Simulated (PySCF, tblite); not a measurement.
# C₅H₇BClN: geometry, infrared bands and NMR shifts

Aim: predict the infrared bands and NMR shifts of C₅H₇BClN (`N#CB(Cl)C1CCC1`).

Computed with tblite 0.8.0 and PySCF 2.14.0, with density-fitted response routines of our own, on a single molecule in the gas phase. Atoms count from 0, in the outputs and in this text.

## Step 1: The starting structure

15 atoms, charge 0, multiplicity 1; geometry from: force field or distance geometry start.

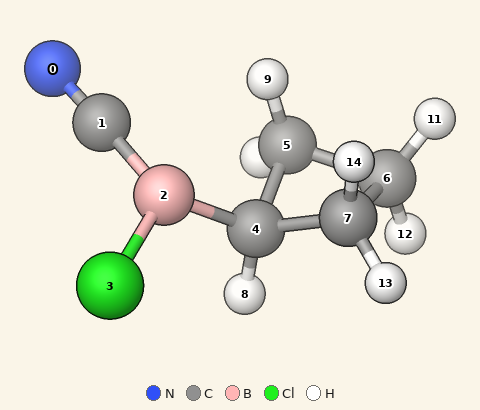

As it starts; nitrogen blue, carbon grey, boron pink, chlorine green, hydrogen white, atoms numbered.

## Step 2: Optimising the geometry with GFN2-xTB

The job: settings as JSON, then the geometry in Å.

```
{"job": {"kind": "relax", "xc": "GFN2-xTB", "basis": "xTB"}, "charge": 0, "multiplicity": 1}
N      2.871700     1.934100    -0.809200
C      2.314600     0.908600    -0.723600
B      1.617100    -0.459500    -0.604600
Cl     2.610300    -1.989400    -0.475700
C      0.260400    -0.455600     0.262800
C     -0.386500     0.922800     0.077500
C     -1.710500     0.199900     0.148700
C     -0.951700    -1.005700    -0.417700
H      0.417100    -0.721400     1.322000
H     -0.116500     1.313900    -0.909800
H     -0.129900     1.525800     0.956000
H     -2.432100     0.641800    -0.537000
H     -2.004100     0.092100     1.223500
H     -1.367300    -1.957300    -0.030300
H     -0.997000    -0.942000    -1.515800
```

The run is started by

```sh
$ OMP_NUM_THREADS=1 python probes_run.py task.json out
```

This one command runs all jobs of the session in turn.

What it wrote:

```text
step      E/eV     max force
  0    -623.22150    3.182
  1    -623.51050    7.269
  2    -623.72974    3.479
  3    -623.99226    1.532
  4    -624.08253    0.639
  5    -624.13738    0.702
  6    -624.17574    0.468
  7    -624.20150    0.410
  8    -624.22016    0.407
  9    -624.23206    0.296
 10    -624.23921    0.196
 11    -624.24510    0.188
 12    -624.25115    0.296
 13    -624.25722    0.285
 14    -624.26271    0.194
 15    -624.26756    0.187
 16    -624.27224    0.172
 17    -624.27701    0.193
 18    -624.28228    0.181
 19    -624.28902    0.225
 20    -624.29775    0.277
 21    -624.30716    0.317
 22    -624.31500    0.261
 23    -624.32122    0.180
 24    -624.32719    0.207
 25    -624.33338    0.189
 26    -624.33919    0.162
 27    -624.34384    0.164
 28    -624.34759    0.134
 29    -624.35043    0.159
 30    -624.35264    0.204
 31    -624.35413    0.091
 32    -624.35515    0.063
 33    -624.35557    0.064
 34    -624.35606    0.070
 35    -624.35638    0.044
 36    -624.35665    0.037
 37    -624.35682    0.030
 38    -624.35700    0.046
 39    -624.35720    0.046
 40    -624.35744    0.040
 41    -624.35765    0.037
 42    -624.35784    0.035
 43    -624.35809    0.048
 44    -624.35849    0.066
 45    -624.35905    0.085
 46    -624.35959    0.065
 47    -624.35994    0.042
 48    -624.36019    0.051
 49    -624.36045    0.054
 50    -624.36079    0.055
 51    -624.36119    0.054
 52    -624.36161    0.053
 53    -624.36203    0.046
 54    -624.36245    0.048
 55    -624.36281    0.041
 56    -624.36311    0.042
 57    -624.36341    0.063
 58    -624.36380    0.072
 59    -624.36427    0.056
 60    -624.36470    0.054
 61    -624.36498    0.039
 62    -624.36518    0.041
 63    -624.36535    0.039
 64    -624.36551    0.036
 65    -624.36563    0.037
 66    -624.36572    0.019
 67    -624.36578    0.018
 68    -624.36584    0.018
 69    -624.36588    0.014
 70    -624.36591    0.009
```

Along the way: (not every step is listed)

| step | energy from step 0 (eV) | largest force (eV/Å) |
| --- | --- | --- |
| 0 | 0.0000 | 3.1821 |
| 1 | -0.2890 | 7.2693 |
| 2 | -0.5082 | 3.4793 |
| 3 | -0.7708 | 1.5317 |
| 4 | -0.8610 | 0.6395 |
| 5 | -0.9159 | 0.7017 |
| 6 | -0.9542 | 0.4681 |
| 7 | -0.9800 | 0.4098 |
| 8 | -0.9987 | 0.4067 |
| 13 | -1.0357 | 0.2850 |
| 18 | -1.0608 | 0.1806 |
| 23 | -1.0997 | 0.1796 |
| 28 | -1.1261 | 0.1340 |
| 33 | -1.1341 | 0.0643 |
| 38 | -1.1355 | 0.0456 |
| 43 | -1.1366 | 0.0483 |
| 48 | -1.1387 | 0.0514 |
| 53 | -1.1405 | 0.0462 |
| 58 | -1.1423 | 0.0722 |
| 63 | -1.1439 | 0.0389 |
| 65 | -1.1441 | 0.0374 |
| 66 | -1.1442 | 0.0187 |
| 67 | -1.1443 | 0.0184 |
| 68 | -1.1443 | 0.0177 |
| 69 | -1.1444 | 0.0137 |
| 70 | -1.1444 | 0.0088 |

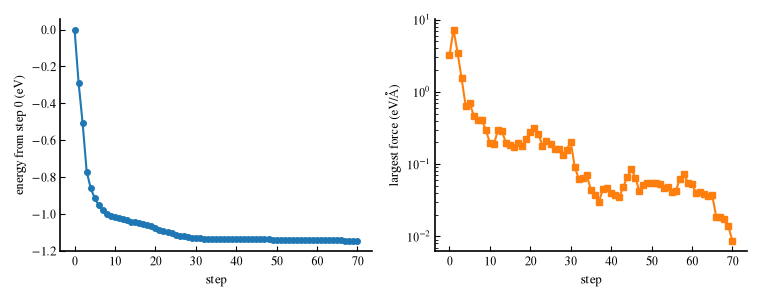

Energy and largest force along the relaxation.

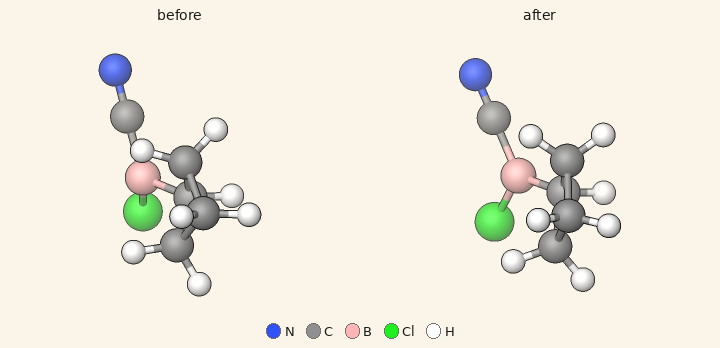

Before and after, at one scale.

Close pairs (by a distance rule), those that changed most:

| bond | before (Å) | after (Å) | change (Å) |
| --- | --- | --- | --- |
| B2–Cl3 | 1.829 | 1.704 | -0.124 |
| C4–C7 | 1.495 | 1.552 | +0.057 |
| B2–C4 | 1.610 | 1.578 | -0.032 |
| C6–H12 | 1.119 | 1.088 | -0.032 |
| C5–C6 | 1.510 | 1.535 | +0.025 |
| N0–C1 | 1.170 | 1.148 | -0.022 |
| C7–H13 | 1.108 | 1.088 | -0.021 |
| C1–B2 | 1.540 | 1.527 | -0.013 |

The next job starts from the end point, and lists it.

## Step 3: Harmonic vibrations with GFN2-xTB

The job: settings as JSON, then the geometry in Å.

```
{"job": {"kind": "ir", "xc": "GFN2-xTB", "basis": "xTB"}, "charge": 0, "multiplicity": 1}
N      3.088243     1.775075    -1.065956
C      2.502626     0.818750    -0.819844
B      1.693458    -0.435299    -0.495788
Cl     2.267183    -1.934101    -1.068956
C      0.345256    -0.332055     0.317504
C     -0.454647     0.991839     0.315479
C     -1.731952     0.210367    -0.024373
C     -0.902125    -1.060425    -0.251323
H      0.517779    -0.661837     1.347262
H     -0.144282     1.677814    -0.470262
H     -0.467655     1.529997     1.260434
H     -2.282384     0.569016    -0.890878
H     -2.417032     0.125913     0.816399
H     -1.220769    -1.942699     0.299192
H     -0.798114    -1.324364    -1.302112
```

What it wrote:

```text
mode    cm-1     km/mol
  1     -15.4      0.17
  2      55.4      0.57
  3      92.2      3.96
  4     135.5      1.96
  5     167.4      6.16
  6     279.9      8.19
  7     325.9      0.99
  8     461.1      2.03
  9     474.0      0.78
 10     579.9     21.85
 11     720.1     22.99
 12     806.9      9.85
 13     820.8      0.34
 14     912.9     74.00
 15     974.0     23.43
 16     995.4      1.59
 17    1029.2     14.52
 18    1043.2      4.25
 19    1055.6      7.95
 20    1080.9     21.56
 21    1135.9     31.20
 22    1180.8      8.80
 23    1185.4      7.01
 24    1199.9      3.12
 25    1230.7     17.66
 26    1248.9      0.23
 27    1260.9      1.07
 28    1275.9      8.39
 29    1474.1      0.16
 30    1481.7      0.02
 31    1496.9      0.49
 32    2342.4     20.69
 33    2922.6     14.53
 34    2999.0      6.71
 35    3007.5      0.71
 36    3017.2     25.48
 37    3021.5     54.63
 38    3024.3     85.01
 39    3024.9     40.93
```

The strongest bands and the atoms that carry them (share of the mass-weighted mode):

| cm⁻¹ | km/mol | atoms |
| --- | --- | --- |
| 720 | 23.0 | C7 13 %, C6 13 %, H12 12 %, C5 12 % |
| 913 | 74.0 | B2 54 %, C5 15 % |
| 974 | 23.4 | B2 30 %, H8 17 %, H13 11 %, C7 10 % |
| 1136 | 31.2 | C4 25 %, B2 19 %, H8 17 %, C5 11 % |
| 3017 | 25.5 | H13 48 %, H14 31 % |
| 3022 | 54.6 | H10 36 %, H9 27 %, H11 11 % |
| 3024 | 85.0 | H11 40 %, H9 19 %, H12 13 % |
| 3025 | 40.9 | H12 40 %, H10 23 %, H11 22 % |

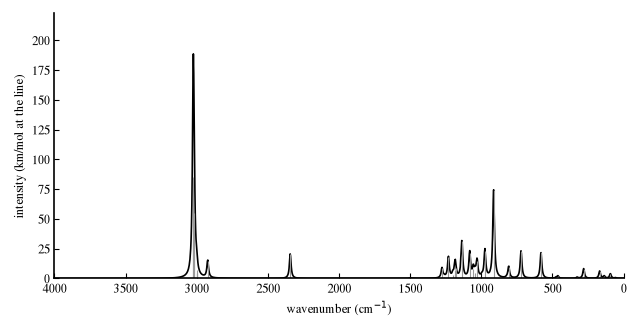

The infrared spectrum from these modes, unscaled. Lines are broadened to a width of 14 cm⁻¹ (Lorentzian).

## Step 4: NMR shieldings: PBE0/pcSseg-1

Settings changed since step 3:

```diff
@@ -1,2 +1,2 @@
-{"job": {"kind": "ir", "xc": "GFN2-xTB", "basis": "xTB"}, "charge": 0, "multiplicity": 1}
+{"job": {"kind": "nmr", "xc": "PBE0", "basis": "pcSseg-1"}, "charge": 0, "multiplicity": 1}
 N      3.088243     1.775075    -1.065956
```

With the program's defaults for keys left out, this is: GIAO PBE0/pcSseg-1 NMR shielding, non-relativistic, gas phase.

What it wrote:

```text
coarse grid: 13544 points
cycle   1  E = -733.9184719698  dE =  1.053e+00  |g| = 4.363e-01  |ddm| = 3.573e+00
cycle   2  E = -733.8250076662  dE =  9.346e-02  |g| = 7.864e-01  |ddm| = 8.711e-01
cycle   3  E = -733.9638649702  dE = -1.389e-01  |g| = 1.662e-01  |ddm| = 5.374e-01
cycle   4  E = -733.9694994635  dE = -5.634e-03  |g| = 5.366e-02  |ddm| = 1.332e-01
cycle   5  E = -733.9701311778  dE = -6.317e-04  |g| = 8.774e-03  |ddm| = 4.229e-02
cycle   6  E = -733.9701479848  dE = -1.681e-05  |g| = 2.054e-03  |ddm| = 1.013e-02
cycle   7  E = -733.9701488163  dE = -8.315e-07  |g| = 5.880e-04  |ddm| = 2.198e-03
final grid: 127592 points
cycle   8  E = -734.0155233460  dE = -4.123e-05  |g| = 8.176e-03  |ddm| = 2.928e-02
cycle   9  E = -734.0155138581  dE =  9.488e-06  |g| = 1.016e-02  |ddm| = 1.514e-02
cycle  10  E = -734.0155390733  dE = -2.522e-05  |g| = 1.331e-03  |ddm| = 8.680e-03
cycle  11  E = -734.0155392878  dE = -2.145e-07  |g| = 8.790e-04  |ddm| = 1.232e-03
cycle  12  E = -734.0155394538  dE = -1.659e-07  |g| = 8.492e-05  |ddm| = 5.073e-04
cycle  13  E = -734.0155394553  dE = -1.550e-09  |g| = 2.440e-05  |ddm| = 9.151e-05
cycle  14  E = -734.0155394555  dE = -1.307e-10  |g| = 8.455e-06  |ddm| = 2.823e-05
converged SCF energy = -734.0155394555

GIAO shielding tensors (ppm)
atom      isotropic    diamagn.    paramagn.     s11        s22        s33       span
  0 N     -110.231     336.501    -446.731   -293.943   -234.750    198.001    491.944
  1 C       59.163     260.780    -201.617    -60.961    -53.534    291.985    352.946
  2 B       39.192     189.092    -149.900    -35.725     49.564    103.738    139.463
  3 Cl     646.522    1146.414    -499.892    296.926    591.866   1050.773    753.847
  4 C      150.178     253.433    -103.255    132.658    151.535    166.340     33.682
  5 C      160.852     248.480     -87.627    140.804    160.577    181.177     40.373
  6 C      167.264     250.400     -83.136    154.654    165.985    181.153     26.499
  7 C      158.656     249.269     -90.613    134.350    156.601    185.017     50.667
  8 H       29.278      31.495      -2.217     26.575     28.492     32.766      6.192
  9 H       29.052      32.387      -3.335     25.774     28.326     33.056      7.283
 10 H       29.261      31.057      -1.796     25.690     26.969     35.123      9.433
 11 H       29.782      30.079      -0.297     26.452     26.603     36.292      9.839
 12 H       29.499      30.294      -0.795     26.332     27.163     35.001      8.668
 13 H       29.136      30.377      -1.241     25.356     27.445     34.606      9.250
 14 H       29.563      31.039      -1.476     25.952     29.801     32.936      6.984
```

Run time: 29 s. Hardware: 1 thread of Arm Neoverse V2, shared host; peak memory 0.87 GiB.

Shifts follow as δ = σ(reference) − σ, with reference shieldings (ppm) from runs at the same level and on the same kind of geometry: ¹H TMS 31.72, ¹³C TMS 186.9, ¹⁵N NH3 267.7, ¹¹B BF3·OEt2 100.1, ³⁵Cl HCl 950. The references are single molecules in the gas phase, so shifts against H2O, NH3, PH3, H3PO4 or CFCl3 are not on the usual liquid scales and can be off by tens of ppm. Atoms listed in one row are averaged.

| atoms | environment | σ (ppm) | δ (ppm) | δ scaled to CDCl3 |
| --- | --- | --- | --- | --- |
| C1 | nitrile carbon | 59.2 | 127.8 | 122.8 |
| C4 | sp3 CH bonded to B | 150.2 | 36.7 | 34.0 |
| C5, C7 | sp3 CH2 in a ring | 159.8 | 27.2 | 24.6 |
| C6 | sp3 CH2 in a ring | 167.3 | 19.7 | 17.3 |
| H10, H13 | hydrogen on an sp3 CH2 in a ring | 29.20 | 2.52 | 2.48 |
| H8 | hydrogen on an sp3 CH bonded to B | 29.28 | 2.44 | 2.40 |
| H9, H14 | hydrogen on an sp3 CH2 in a ring | 29.31 | 2.41 | 2.38 |
| H12 | hydrogen on an sp3 CH2 in a ring | 29.50 | 2.22 | 2.20 |
| H11 | hydrogen on an sp3 CH2 in a ring | 29.78 | 1.93 | 1.93 |
| N0 | nitrile nitrogen | -110.2 | 378.0 | – |
| B2 | boron bonded to 2 C, Cl | 39.2 | 60.9 | – |
| Cl3 | chlorine bonded to B | 647 | 303 | – |

The scaled column applies a straight-line fit of computed shieldings to shifts measured in CDCl3, with any fitted terms for Cl, Br or S neighbours (root-mean-square error 0.16 ppm for H, 1.9 ppm for C).

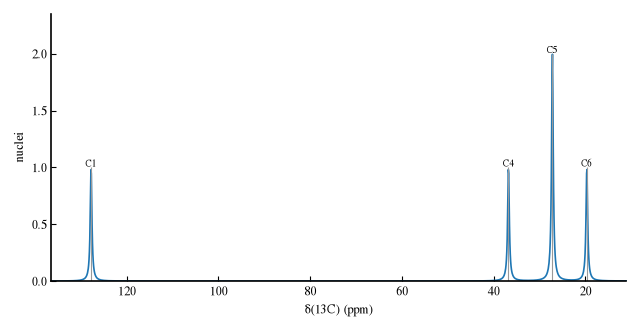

¹³C lines at the computed shifts, without couplings. Lines are broadened to a width of 0.43 ppm (Lorentzian).

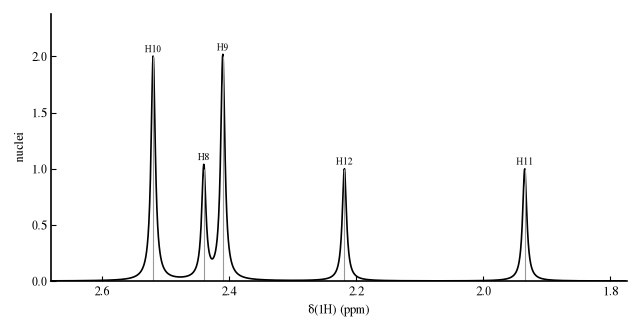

¹H lines at the computed shifts, without couplings. Lines are broadened to a width of 0.01 ppm (Lorentzian).

The run also stored atomic charges by several schemes (e):

| atoms | Mulliken | IAO | Hirshfeld | ESP fit |
| --- | --- | --- | --- | --- |
| N0 | -0.21 | -0.17 | -0.18 | -0.42 |
| C1 | -0.08 | 0.03 | 0.00 | 0.34 |
| B2 | 0.59 | 0.18 | 0.20 | 0.00 |
| Cl3 | -0.15 | 0.00 | -0.01 | -0.08 |
| C4 | -0.49 | -0.26 | -0.10 | 0.23 |
| C5, C7 | -0.18 | -0.25 | -0.07 | -0.29 |
| C6 | -0.22 | -0.26 | -0.07 | 0.20 |

Mulliken charges:

N0 -0.21; C1 -0.08; B2 0.59; Cl3 -0.15; C4 -0.49; C5 -0.17; C6 -0.22; C7 -0.18; H8 0.16; H9 0.12; H10 0.13; H11 0.12; H12 0.12; H13 0.13; H14 0.12

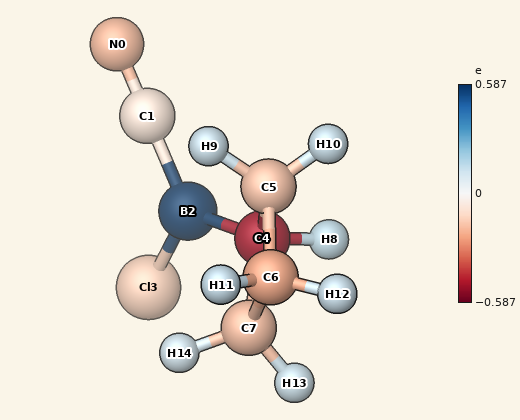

Mulliken charges, as colours on the atoms.

Mayer bond orders: N0–C1 2.88, C1–B2 0.94, B2–Cl3 1.20, B2–C4 0.97, C4–C5 1.02, C5–C6 1.05, C6–C7 1.05, C7–C4 1.01.

Ring of atoms C4, C5, C6, C7: NICS(0) -0.2, NICS(1) 0.0, NICS(1)zz 5.3 ppm (means of both faces).

The fields below are evaluated on a grid from the run's orbitals.

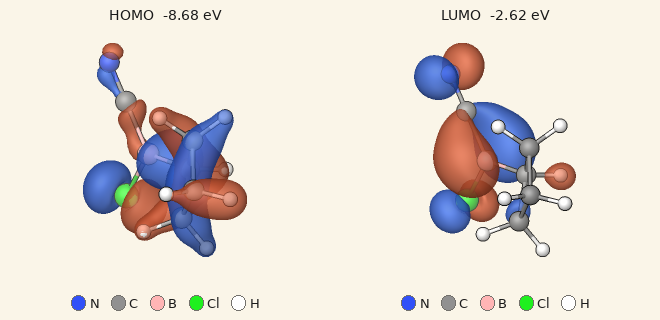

Frontier orbitals at PBE0/pcSseg-1; each surface holds 70 % of the orbital's density, blue and red mark the sign.

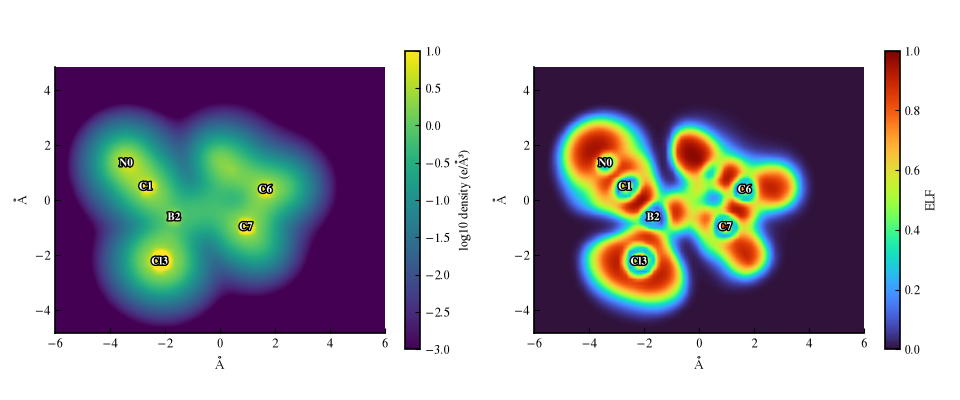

Density (left) and ELF (right) in a plane through or near 6 of the atoms.

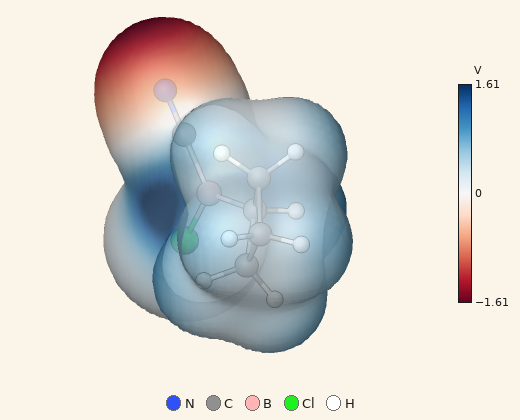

Electrostatic potential on the surface of density 0.002 e/bohr³; red is low, blue high. It runs from -1.54 V near N0 to 1.61 V near B2.

## Step 5: Outcome

```
                                                               quantity                             value
                              strongest single infrared mode (GFN2-xTB)              3024 cm⁻¹, 85 km/mol
                                           zero-point energy (GFN2-xTB)                     70.8 kcal/mol
¹³C shifts against TMS (PBE0/pcSseg-1, means over atoms taken as alike)       127.8, 36.7, 27.2, 19.7 ppm
 ¹H shifts against TMS (PBE0/pcSseg-1, means over atoms taken as alike)  2.52, 2.44, 2.41, 2.22, 1.93 ppm
                                 ¹⁵N shifts against NH3 (PBE0/pcSseg-1)                         378.0 ppm
                            ¹¹B shifts against BF3·OEt2 (PBE0/pcSseg-1)                          60.9 ppm
                                ³⁵Cl shifts against HCl (PBE0/pcSseg-1)                           303 ppm
                                  surface potential, least and greatest                -1.54 V and 1.61 V
```

The optimisation took 70 steps and gained 1.144 eV; among the close pairs (by a distance rule), B2–Cl3 changed most, from 1.829 to 1.704 Å. The lowest mode is slightly imaginary (15i cm⁻¹), a soft motion within the noise of the Hessian, so the minimum is not strictly shown. GFN2-xTB is a fitted tight-binding method: band positions and strengths are rough. Its intensities can rank the bands wrongly. At PBE0/pcSseg-1: Shielding is most anisotropic at Cl3 (span 754 ppm, paramagnetic term -500 ppm). By nearest atom (PBE0/pcSseg-1), the HOMO sits on Cl3 20 %; C4 19 % and the LUMO on B2 45 %; N0 20 %.
